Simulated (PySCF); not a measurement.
**Run report: Si2H6, NMR shielding calculation**

System: Si2H6, SMILES [SiH3][SiH3].
Method: GIAO WP04/pcSseg-2 NMR shielding, non-relativistic, IEF-PCM chloroform (PySCF 2.14.0).

The geometry comes from this level: PBE0-D3(BJ)/def2-TZVP. Figures and captions count atoms from 1; the log counts them from 0 in places.

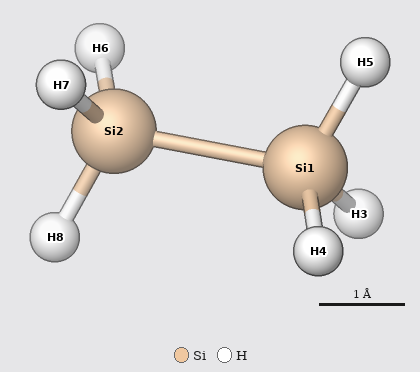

Figure 1. The structure as given in the input (ball-and-stick view, seen at a tilt; atoms are numbered from 1 in the order of the input). Bond lengths as drawn: H–Si 1.49 Å and Si–Si 2.34 Å.

Input file
```
{"job": {"kind": "nmr", "xc": "WP04", "basis": "pcSseg-2", "pop": false, "solvent": "chloroform"}, "charge": 0, "multiplicity": 1}
Si    -1.176602     0.151349    -0.051597
Si     1.149014    -0.091910     0.003649
H     -1.770275    -0.781711    -1.046531
H     -1.532696     1.544332    -0.433805
H     -1.762953    -0.139948     1.284049
H      1.519863    -1.483765     0.374777
H      1.740064     0.840020     1.001217
H      1.725395     0.213356    -1.333441
```

The first line tells a small driver script what to run in PySCF; the rest is the geometry in Å.

Hardware: 1 CPU thread, shared host.

Launched with:
```bash
OMP_NUM_THREADS=1 python <driver script> task.json out
```

What the program printed
```
coarse grid: 6968 points
cycle   1  E = -589.3844081359  dE = -3.487e-01  |g| = 2.133e-01  |ddm| = 1.933e+00
cycle   2  E = -589.3909615326  dE = -6.553e-03  |g| = 9.424e-02  |ddm| = 2.651e-01
cycle   3  E = -589.3918187271  dE = -8.572e-04  |g| = 1.250e-02  |ddm| = 5.919e-02
cycle   4  E = -589.3918415728  dE = -2.285e-05  |g| = 3.687e-03  |ddm| = 1.581e-02
cycle   5  E = -589.3918455762  dE = -4.003e-06  |g| = 8.000e-04  |ddm| = 3.857e-03
final grid: 56088 points
cycle   6  E = -589.4006376360  dE = -1.627e-05  |g| = 2.520e-03  |ddm| = 1.488e-02
cycle   7  E = -589.4006379368  dE = -3.008e-07  |g| = 1.848e-03  |ddm| = 3.656e-03
cycle   8  E = -589.4006386366  dE = -6.998e-07  |g| = 1.367e-04  |ddm| = 1.654e-03
cycle   9  E = -589.4006386420  dE = -5.489e-09  |g| = 2.877e-05  |ddm| = 1.728e-04
cycle  10  E = -589.4006386423  dE = -2.611e-10  |g| = 1.922e-06  |ddm| = 2.698e-05
```

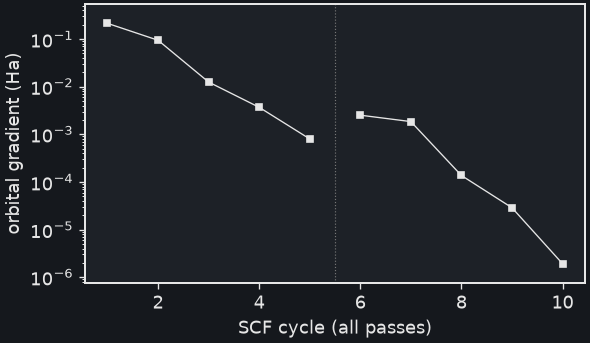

Figure 2. Convergence of the self-consistent field: orbital gradient against the SCF cycle. The dotted line marks the change from a coarse to the final integration grid. The first 5 cycles use a coarse grid, the final grid takes over at cycle 6, and the field converges after 10 cycles in all.

```
converged SCF energy = -589.4006386423

GIAO shielding tensors (ppm)
atom      isotropic    diamagn.    paramagn.     s11        s22        s33       span
  0 Si     421.490     881.637    -460.147    417.270    418.085    429.116     11.845
  1 Si     421.493     881.653    -460.160    417.276    418.057    429.145     11.870
  2 H       28.617      29.867      -1.249     26.067     26.593     33.192      7.126
  3 H       28.618      29.851      -1.233     26.066     26.605     33.184      7.117
  4 H       28.618      29.883      -1.264     26.069     26.589     33.197      7.129
  5 H       28.620      29.903      -1.283     26.071     26.590     33.200      7.128
  6 H       28.618      29.882      -1.264     26.067     26.597     33.190      7.124
  7 H       28.617      29.866      -1.249     26.065     26.601     33.185      7.120
```

Results in brief

- outcome: converged
- total energy: −589.400639 hartree
- HOMO: −9.39 eV
- LUMO: −1.25 eV
- dipole moment: 0.01 D
- isotropic shielding, Si: 421.5 ppm
- isotropic shielding, H: 28.6 ppm
- wall time: 12 s
- peak memory: 0.74 GiB

Hardware used: one thread of Arm Neoverse N1. The machine was shared with other jobs.
